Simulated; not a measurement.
# CH7GeN (SMILES N[CH2][GeH3]): what the fields show

```json
{"atom": "N", "x (Å)": "-1.3828", "y (Å)": "0.3395", "z (Å)": "-0.5526"}
{"atom": "C", "x (Å)": "0.0274", "y (Å)": "0.6449", "z (Å)": "-0.3652"}
{"atom": "Ge", "x (Å)": "0.8468", "y (Å)": "-0.6872", "z (Å)": "0.8255"}
{"atom": "H", "x (Å)": "-1.5019", "y (Å)": "-0.5472", "z (Å)": "-1.0257"}
{"atom": "H", "x (Å)": "-1.8361", "y (Å)": "1.0432", "z (Å)": "-1.1225"}
{"atom": "H", "x (Å)": "0.6199", "y (Å)": "0.7063", "z (Å)": "-1.2899"}
{"atom": "H", "x (Å)": "0.1179", "y (Å)": "1.6133", "z (Å)": "0.1340"}
{"atom": "H", "x (Å)": "0.5667", "y (Å)": "-2.0968", "z (Å)": "0.2670"}
{"atom": "H", "x (Å)": "0.2537", "y (Å)": "-0.5872", "z (Å)": "2.2392"}
{"atom": "H", "x (Å)": "2.3715", "y (Å)": "-0.4798", "z (Å)": "0.8930"}
```

Geometry: PBE0-D4/def2-TZVP.

Theory: RKS PBE0-D4/def2-TZVPP.

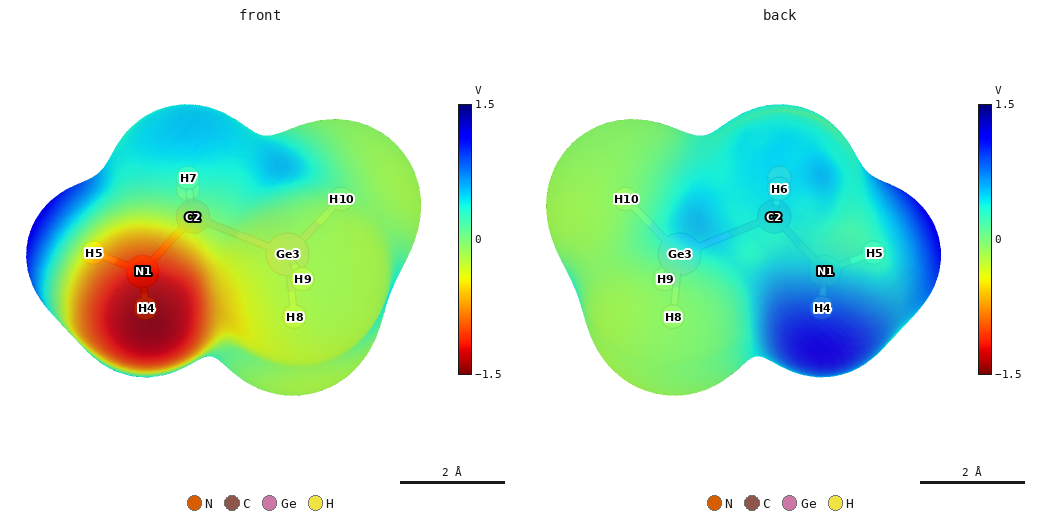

Figure 1. The molecular electrostatic potential painted on the density surface at 0.001 e/bohr³, seen from the front and from behind; the colour scale runs from red (negative) to blue (positive).

Which sites attract a positive test charge, and which a negative one?

A positive charge is drawn to the negative regions and a negative charge to the positive ones. The most negative region (about −1.4 V) lies over N1, the most positive (about +1.1 V) over H4 and H5. N1 is a likely acceptor of a hydrogen bond.

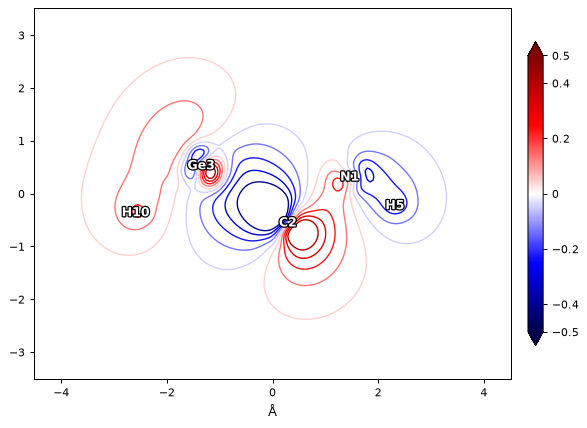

Figure 2. The HOMO−1 on the plane of atoms C2, N1 and H5 (values in Å⁻³ᐟ²; the overall sign is arbitrary).

Where does this orbital lie, and at what energy?

Its weight (Hirshfeld) is mainly on C2 (about 35 %), Ge3 (about 25 %), N1 (about 15 %), H8 (about 10 %) and H7 (about 10 %). Its energy is −8.75 eV.

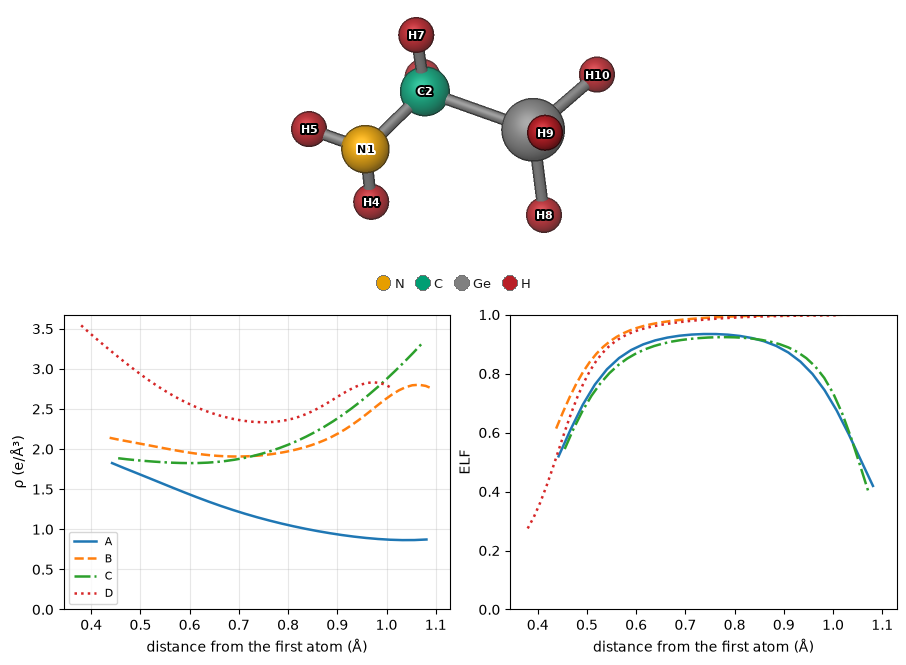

Figure 3. Total electron density and electron localisation function along straight lines between neighbouring atoms. The curves leave out the atomic cores. The structure is drawn too.

Which curve belongs to which contact (C–Ge, C–H, C–N and N–H)? The first atom named is at distance zero.

Curve A: C–Ge (1.97 Å): ρ is about 0.88 e/Å³ halfway; the ELF peaks at about 0.95 in the valence shell of C, 0.7 Å from its nucleus, and is about 0.75 at the midpoint. Curve B: C–H (1.09 Å): the density is about 2 e/Å³ at the midpoint; the ELF climbs to about 1 towards the hydrogen, as it does in any bond to H: an ordinary covalent bond to hydrogen. Curve C: C–N (1.45 Å): the density is about 1.9 e/Å³ at the midpoint; the ELF peaks at about 0.90 between the atoms (a covalent bond). Curve D: N–H (1.01 Å): ρ is about 2.9 e/Å³ halfway; the ELF climbs to about 1 towards the hydrogen; an ordinary covalent bond to hydrogen.

Time and hardware: the PBE0-D4/def2-TZVPP single point behind this (10 atoms in its input) took 2.5 s of wall time on 2 threads of Intel Xeon Platinum 8488C. Launch command: `dft run in.yaml --threads 2 --pin off --events-out ev --progress --plain --max-ram 4352MiB`. The host was shared with other jobs. The program was a development build.
